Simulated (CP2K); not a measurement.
# CHF3 (trifluoromethane) at GFN1-xTB

Aim: the energy change on altering one bond length of CHF3 (trifluoromethane) at GFN1-xTB, from 2 runs. 

The calculation is run with CP2K 2026.2.

1 further run of the same task is left out (it didn't finish).

### 1 Starting point

CHF3: 5 atoms, total charge 0, spin state singlet. SMILES: `FC(F)F`. The shape is that of a PBE0-D4/def2-TZVP optimisation.

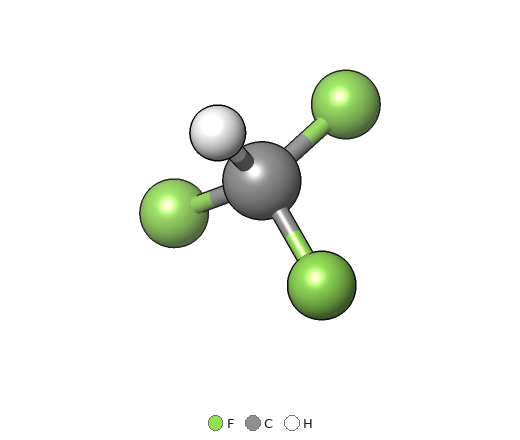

The structure, seen from a chosen angle (fluorine green, carbon grey, hydrogen white).

### 2 A single-point energy at GFN1-xTB

Input file gas.inp:

```
&GLOBAL
   PROJECT gas
   RUN_TYPE ENERGY
   PRINT_LEVEL MEDIUM
&END GLOBAL

&FORCE_EVAL
   METHOD QS
   &DFT
      CHARGE 0
      MULTIPLICITY 1
      &QS
         METHOD XTB
         EPS_DEFAULT 1.0E-10
         &XTB
            GFN_TYPE 1
            CHECK_ATOMIC_CHARGES F
         &END XTB
      &END QS
      &POISSON
         PERIODIC NONE
         POISSON_SOLVER ANALYTIC
      &END POISSON
      &SCF
         SCF_GUESS ATOMIC
         EPS_SCF 1.0E-07
         MAX_SCF 100
         ADDED_MOS 2
         &DIAGONALIZATION
            ALGORITHM STANDARD
         &END DIAGONALIZATION
         &MIXING
            METHOD DIRECT_P_MIXING
            ALPHA 0.4
         &END MIXING
         &SMEAR ON
            METHOD FERMI_DIRAC
            ELECTRONIC_TEMPERATURE [K] 300
         &END SMEAR
      &END SCF
      &PRINT
         &MOMENTS
            PERIODIC F
            REFERENCE COM
            MAX_MOMENT 1
         &END MOMENTS
         &MO ON
            ENERGIES T
            OCCUPATION_NUMBERS T
            NDIGITS 6
            &EACH
               QS_SCF 0
            &END EACH
            ADD_LAST NUMERIC
         &END MO
         &HIRSHFELD OFF
         &END HIRSHFELD
      &END PRINT
   &END DFT
   &SUBSYS
      &CELL
         ABC [angstrom] 11.8 11.9 12.1
         PERIODIC NONE
      &END CELL
      &COORD
         F      5.093960     5.466080     7.119305
         C      5.782110     5.852140     6.046935
         F      6.809960     5.022010     5.882645
         F      4.990040     5.760690     4.980695
         H      6.136980     6.877990     6.170985
      &END COORD
   &END SUBSYS
&END FORCE_EVAL
```

On the command line:

```console
$ OMP_NUM_THREADS=1 cp2k.psmp -i gas.inp -o gas.out
```

Standard output, cut to the lines that bear on the results:

```text
CP2K| version string:                                       CP2K version 2026.2
[...]
 GLOBAL| Method name                                                        CP2K
[...]
 GLOBAL| Run type                                                         ENERGY
[...]
                             - Atoms:                                          5
[...]
                             - Spherical basis functions:                     18
[...]
 Number of electrons:                                                         26
[...]
     1 P_Mix/Diag. 0.40E+00    0.0     1.11553018       -17.8333762141 -1.78E+01
[...]
    11 DIIS/Diag.  0.70E-08    0.0     3.6057E-09       -18.0866050088 -1.90E-12
  *** SCF run converged in    11 steps ***
[...]
  Fermi energy:                                                -0.19029155270025
[...]
 TB_DIPOLE| Moment [Debye]          0.63083046       1.82347980       0.22057955
 TB_DIPOLE| Derivative [a.u.]       0.00000000       0.00000000       0.00000000
[...]
 ENERGY| Total FORCE_EVAL ( QS ) energy [hartree]            -18.086605008790954
[...]
```

Run time: 0.26 s. Hardware: 1 thread of Arm Neoverse V2, shared host.

### 3 The distorted shape

Input file molecule.inp:

```
&FORCE_EVAL
  METHOD Quickstep
  &DFT
    CHARGE 0
    MULTIPLICITY 1
    &QS
      METHOD XTB
      EPS_DEFAULT 1.0E-10
      &XTB
        GFN_TYPE 1
        CHECK_ATOMIC_CHARGES F
      &END XTB
    &END QS
    &POISSON
      PERIODIC NONE
      POISSON_SOLVER ANALYTIC
    &END POISSON
    ! self-consistent field
    &SCF
      SCF_GUESS ATOMIC
      EPS_SCF 1.0E-07
      MAX_SCF 40
      &OT ON
        MINIMIZER CG
        PRECONDITIONER FULL_SINGLE_INVERSE
      &END OT
      &OUTER_SCF
        EPS_SCF 1.0E-07
        MAX_SCF 10
      &END OUTER_SCF
    &END SCF
    ! extra output
    &PRINT
      &MOMENTS
        PERIODIC F
        REFERENCE COM
        MAX_MOMENT 1
      &END MOMENTS
      &MO_CUBES
        NLUMO 3
        NHOMO -1
        WRITE_CUBE F
      &END MO_CUBES
      &HIRSHFELD OFF
      &END HIRSHFELD
    &END PRINT
  &END DFT
  ! structure
  &SUBSYS
    ! vacuum box
    &CELL
      ABC [angstrom] 11.8 13.1 12.1
      PERIODIC NONE
    &END CELL
    &COORD
      F      5.093960     5.450586     7.119305
      C      5.782110     5.836646     6.046935
      F      6.809960     5.006516     5.882645
      F      4.990040     5.745196     4.980695
      H      6.562813     8.093484     6.319841
    &END COORD
  &END SUBSYS
&END FORCE_EVAL

&GLOBAL
  PROJECT_NAME molecule
  RUN_TYPE ENERGY
  PRINT_LEVEL MEDIUM
&END GLOBAL
```

On the command line:

```console
$ OMP_NUM_THREADS=1 cp2k.psmp molecule.inp > molecule.out
```

Standard output, cut to the lines that bear on the results:

```text
CP2K| version string:                                       CP2K version 2026.2
[...]
 GLOBAL| Method name                                                        CP2K
[...]
 GLOBAL| Run type                                                         ENERGY
[...]
                             - Atoms:                                          5
[...]
                             - Spherical basis functions:                     18
[...]
 Number of electrons:                                                         26
[...]
     1 OT CG       0.80E-01    0.0     0.39295053       -17.3228469295 -1.73E+01
[...]
    25 OT CG       0.16E+00    0.0     0.00000005       -17.9144284886 -3.77E-13
  *** SCF run converged in    25 steps ***
[...]
 TB_DIPOLE| Moment [Debye]          0.55059274       1.59155213       0.19252372
 TB_DIPOLE| Derivative [a.u.]       0.00000000       0.00000000       0.00000000
[...]
 ENERGY| Total FORCE_EVAL ( QS ) energy [hartree]            -17.914428488588413
[...]
```

It took 0.44 s on 1 thread of Arm Neoverse V2, shared host.

### 4 Results

At GFN1-xTB:

| quantity | value |
| --- | --- |
| first shape: total energy | -18.08661 Eh |
| first shape: dipole moment (from atomic charges alone) | 1.94 D |
| first shape: HOMO energy | -14.86 eV |
| first shape: LUMO energy | -4.28 eV |
| first shape: HOMO–LUMO gap | 10.57 eV |
| first shape: dispersion energy | -1.61 kJ/mol |
| distorted shape: total energy | -17.91443 Eh |
| distorted shape: dipole moment (from atomic charges alone) | 1.70 D |
| distorted shape: HOMO energy | -12.49 eV |
| distorted shape: dispersion energy | -1.89 kJ/mol |
| energy change with the C2–H5 bond stretched from 1.093 to 2.404 Å | 4.685 eV |

In words: One bond (distorted shape) is far stretched, which a spin-restricted single reference describes badly. With the C2–H5 bond stretched from 1.093 to 2.404 Å the energy rises by 4.69 eV (108 kcal/mol). The first shape isn't relaxed at this level, so the change isn't measured from a minimum. A restricted reference can't describe the breaking bond well at this length. The dipole (first shape) comes from point charges on the atoms alone, without atomic dipoles, so it is partial. The dipole (distorted shape) comes from point charges on the atoms alone, without atomic dipoles, so it is partial.
